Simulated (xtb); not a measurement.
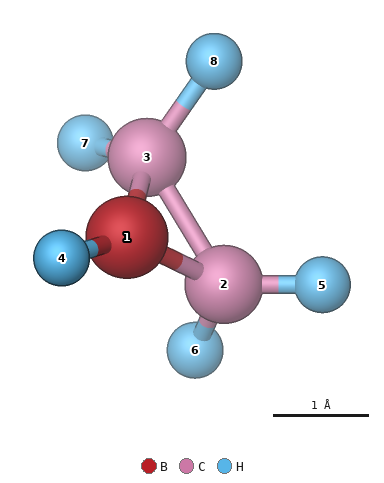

Fig. 1: The structure as given in the input (ball-and-stick view, seen at a tilt; atoms are numbered from 1 in the order of the input).

Geometry relaxation of C$_{2}$H$_{5}$B (part 1 of 3)

- system: C$_{2}$H$_{5}$B, SMILES B1CC1
- method: GFN2-xTB (xtb 6.7.1 later snapshot)

Log:
```
* xtb version 6.7.1
   ID    Z sym.   atoms
    1    5 B      1
    2    6 C      2, 3
    3    1 H      4-8

           -------------------------------------------------
          |                Calculation Setup                |
           -------------------------------------------------

          program call               : xtb input.xyz -I detailed.inp --ohess normal
          coordinate file            : input.xyz
          omp threads                :                     1

           -------------------------------------------------
          |                 G F N 2 - x T B                 |
           -------------------------------------------------

      * Hamiltonian:
        H0-scaling (s, p, d)           1.850000    2.230000    2.230000
        zeta-weighting                 0.500000
      * Dispersion:
        s8                             2.700000
        a1                             0.520000
        a2                             5.000000
        s9                             5.000000
      * Repulsion:
        kExp                           1.500000    1.000000
        rExp                           1.000000
      * Coulomb:
        alpha                          2.000000
        third order                    shell-resolved
        anisotropic                    true
        a3                             3.000000
        a5                             4.000000
        cn-shift                       1.200000
        cn-exp                         4.000000
        max-rad                        5.000000

          ...................................................
          :                      SETUP                      :
          :.................................................:
          :  # basis functions                  17          :
          :  # atomic orbitals                  17          :
          :  # shells                           11          :
          :  # electrons                        16          :
          :  max. iterations                   250          :
          :  Hamiltonian                  GFN2-xTB          :
          :  restarted?                      false          :
          :  GBSA solvation                  false          :
          :  PC potential                    false          :
          :  electronic temp.          300.0000000     K    :
          :  accuracy                    1.0000000          :
          :  -> integral cutoff          0.2500000E+02      :
          :  -> integral neglect         0.1000000E-07      :
          :  -> SCF convergence          0.1000000E-05 Eh   :
          :  -> wf. convergence          0.1000000E-03 e    :
          :  Broyden damping             0.4000000          :
          :  net charge                          0          :
          :  unpaired electrons                  0          :
          ...................................................

 iter      E             dE          RMSdq      gap      omega  full diag
   1     -7.8914391 -0.789144E+01  0.821E+00    5.19       0.0  T
   2     -8.0583169 -0.166878E+00  0.635E+00    2.34       1.0  T
   3     -8.0807203 -0.224034E-01  0.323E+00    4.06       1.0  T
   4     -8.0871604 -0.644010E-02  0.110E+00    3.30       1.0  T
   5     -8.0972824 -0.101220E-01  0.331E-01    3.80       1.0  T
   6     -8.0977926 -0.510228E-03  0.130E-01    3.66       1.0  T
   7     -8.0979075 -0.114831E-03  0.336E-02    3.69       1.1  T
   8     -8.0979113 -0.385530E-05  0.151E-02    3.70       2.3  T
   9     -8.0979127 -0.137604E-05  0.324E-03    3.70      10.9  T
  10     -8.0979128 -0.643188E-07  0.177E-03    3.70      19.9  T
  11     -8.0979128 -0.296702E-07  0.330E-04    3.70     107.0  T
  12     -8.0979128 -0.131057E-08  0.506E-05    3.70     698.9  T

   *** convergence criteria satisfied after 12 iterations ***

         #    Occupation            Energy/Eh            Energy/eV
      -------------------------------------------------------------
         1        2.0000           -0.5903859             -16.0652
         2        2.0000           -0.5405629             -14.7095
         3        2.0000           -0.4958544             -13.4929
         4        2.0000           -0.4841822             -13.1753
         5        2.0000           -0.4642781             -12.6336
         6        2.0000           -0.4260865             -11.5944
         7        2.0000           -0.3923597             -10.6766
         8        2.0000           -0.3792689             -10.3204 (HOMO)
         9                         -0.2433513              -6.6219 (LUMO)
        10                         -0.0252857              -0.6881
        11                          0.0220435               0.5998
        12                          0.1381493               3.7592
        13                          0.1538643               4.1869
       ...                                ...                  ...
        17                          0.7964741              21.6732
      -------------------------------------------------------------
                  HL-Gap            0.1359176 Eh            3.6985 eV
             Fermi-level           -0.3113101 Eh           -8.4712 eV

 SCC (total)                   0 d,  0 h,  0 min,  0.002 sec
 SCC setup                      ...        0 min,  0.000 sec (  2.099%)
 Dispersion                     ...        0 min,  0.000 sec (  1.177%)
 classical contributions        ...        0 min,  0.000 sec (  0.258%)
 integral evaluation            ...        0 min,  0.000 sec (  9.648%)
 iterations                     ...        0 min,  0.002 sec ( 63.212%)
 molecular gradient             ...        0 min,  0.000 sec ( 20.073%)
 printout                       ...        0 min,  0.000 sec (  3.081%)

         :::::::::::::::::::::::::::::::::::::::::::::::::::::
         ::                     SUMMARY                     ::
         :::::::::::::::::::::::::::::::::::::::::::::::::::::
         :: total energy              -7.968562122124 Eh    ::
         :: gradient norm              0.156449010751 Eh/a0 ::
         :: HOMO-LUMO gap              3.698505710472 eV    ::
         ::.................................................::
         :: SCC energy                -8.097912247803 Eh    ::
         :: -> isotropic ES            0.022662768239 Eh    ::
         :: -> anisotropic ES          0.004067813222 Eh    ::
         :: -> anisotropic XC          0.005275546514 Eh    ::
         :: -> dispersion             -0.002539292183 Eh    ::
         :: repulsion energy           0.129350125679 Eh    ::
         :: add. restraining           0.000000000000 Eh    ::
         :: total charge              -0.000000000000 e     ::
         :::::::::::::::::::::::::::::::::::::::::::::::::::::

      -----------------------------------------------------------
     |                   =====================                   |
     |                        A N C O P T                        |
     |                   =====================                   |
     |               Approximate Normal Coordinate               |
     |                Rational Function Optimizer                |
      -----------------------------------------------------------

          ...................................................
          :                      SETUP                      :
          :.................................................:
          :   optimization level            normal          :
          :   max. optcycles                   200          :
          :   ANC micro-cycles                  20          :
          :   degrees of freedom                18          :
          :.................................................:
          :   RF solver                   davidson          :
          :   write xtbopt.log                true          :
          :   linear?                        false          :
          :   energy convergence         0.5000000E-05 Eh   :
          :   grad. convergence          0.1000000E-02 Eh/α :
          :   maximum RF displ.          1.0000000          :
          :   Hlow (freq-cutoff)         0.1000000E-01      :
          :   Hmax (freq-cutoff)         5.0000000          :
          :   S6 in model hess.         20.0000000          :
          ...................................................

generating ANC from exact Hessian ...
Using Lindh-Hessian (1995)
 Shifting diagonal of input Hessian by    7.4034917392003258E-003
 Lowest  eigenvalues of input Hessian
    0.000000    0.000000    0.000000    0.000000    0.000000    0.000000
    0.010000    0.021972    0.034296    0.044171    0.046711    0.085169
    0.133964    0.147165    0.168779    0.218420    0.280093    0.362031
 Highest eigenvalues
    0.453658    0.819027    0.942888    1.152453    1.287397    1.742033

........................................................................
.............................. CYCLE    1 ..............................
........................................................................

 iter      E             dE          RMSdq      gap      omega  full diag
   1     -8.0979128 -0.809791E+01  0.118E-05    3.70       0.0  T
   2     -8.0979128 -0.813571E-12  0.762E-06    3.70    4641.3  T
   3     -8.0979128 -0.346390E-12  0.253E-06    3.70   13980.2  T
     SCC iter.                  ...        0 min,  0.001 sec
     gradient                   ...        0 min,  0.000 sec
 * total energy  :    -7.9685621 Eh     change       -0.1044498E-10 Eh
   gradient norm :     0.1564491 Eh/α   predicted     0.0000000E+00 (-100.00%)
   displ. norm   :     0.3215256 α      lambda       -0.3272890E-01
   maximum displ.:     0.1593377 α      in ANC's #3, #12, #10, ...

........................................................................
.............................. CYCLE    2 ..............................
........................................................................

 iter      E             dE          RMSdq      gap      omega  full diag
   1     -8.1164821 -0.811648E+01  0.693E-01    3.70       0.0  T
   2     -8.1165403 -0.581812E-04  0.419E-01    3.72       1.0  T
   3     -8.1165163  0.240065E-04  0.800E-02    3.70       1.0  T
   4     -8.1165543 -0.379498E-04  0.319E-02    3.72       1.1  T
   5     -8.1165564 -0.210499E-05  0.118E-02    3.72       3.0  T
   6     -8.1165564 -0.509410E-07  0.409E-03    3.72       8.6  T
   7     -8.1165565 -0.586965E-07  0.136E-03    3.72      26.1  T
   8     -8.1165565 -0.544540E-09  0.144E-04    3.72     245.7  T
   9     -8.1165565 -0.545164E-11  0.346E-05    3.72    1022.1  T
     SCC iter.                  ...        0 min,  0.001 sec
     gradient                   ...        0 min,  0.000 sec
 * total energy  :    -7.9908187 Eh     change       -0.2225662E-01 Eh
   gradient norm :     0.0616864 Eh/α   predicted    -0.1805619E-01 ( -18.87%)
   displ. norm   :     0.2193595 α      lambda       -0.8970978E-02
   maximum displ.:     0.0968948 α      in ANC's #12, #16, #2, ...

........................................................................
.............................. CYCLE    3 ..............................
........................................................................

 iter      E             dE          RMSdq      gap      omega  full diag
   1     -8.1317049 -0.813170E+01  0.482E-01    3.52       0.0  T
   2     -8.1317332 -0.282617E-04  0.292E-01    3.54       1.0  T
   3     -8.1316954  0.377998E-04  0.795E-02    3.51       1.0  T
   4     -8.1317428 -0.473619E-04  0.157E-02    3.53       2.3  T
   5     -8.1317429 -0.165204E-06  0.646E-03    3.53       5.5  T
   6     -8.1317429 -0.988046E-08  0.109E-03    3.53      32.3  T
   7     -8.1317429 -0.166285E-08  0.554E-04    3.53      63.8  T
   8     -8.1317429 -0.154026E-09  0.616E-05    3.53     573.5  T
     SCC iter.                  ...        0 min,  0.001 sec
     gradient                   ...        0 min,  0.000 sec
 * total energy  :    -7.9929415 Eh     change       -0.2122731E-02 Eh
   gradient norm :     0.0405363 Eh/α   predicted    -0.4701323E-02 ( 121.48%)
   displ. norm   :     0.1270830 α      lambda       -0.3243400E-02
   maximum displ.:     0.0658997 α      in ANC's #1, #7, #4, ...

........................................................................
.............................. CYCLE    4 ..............................
........................................................................

 iter      E             dE          RMSdq      gap      omega  full diag
   1     -8.1247247 -0.812472E+01  0.361E-01    3.52       0.0  T
   2     -8.1247367 -0.119573E-04  0.222E-01    3.53       1.0  T
   3     -8.1247300  0.665981E-05  0.371E-02    3.52       1.0  T
   4     -8.1247389 -0.890428E-05  0.125E-02    3.53       2.8  T
   5     -8.1247395 -0.587399E-06  0.511E-03    3.53       6.9  T
   6     -8.1247395 -0.154316E-07  0.160E-03    3.53      22.1  T
   7     -8.1247395 -0.556464E-08  0.422E-04    3.53      83.8  T
   8     -8.1247395 -0.672991E-10  0.520E-05    3.53     680.3  T
     SCC iter.                  ...        0 min,  0.001 sec
     gradient                   ...        0 min,  0.000 sec
 * total energy  :    -7.9945068 Eh     change       -0.1565363E-02 Eh
   gradient norm :     0.0074866 Eh/α   predicted    -0.1647891E-02 (   5.27%)
   displ. norm   :     0.0529212 α      lambda       -0.2669739E-03
   maximum displ.:     0.0350546 α      in ANC's #4, #9, #5, ...

........................................................................
.............................. CYCLE    5 ..............................
........................................................................
```

Cost: the xtb run behind this (8 atoms in its input) took 0.09 s on one thread of Arm Neoverse V1. Launch command: `xtb input.xyz -I detailed.inp --ohess normal > input.out`. The host was shared with other jobs.
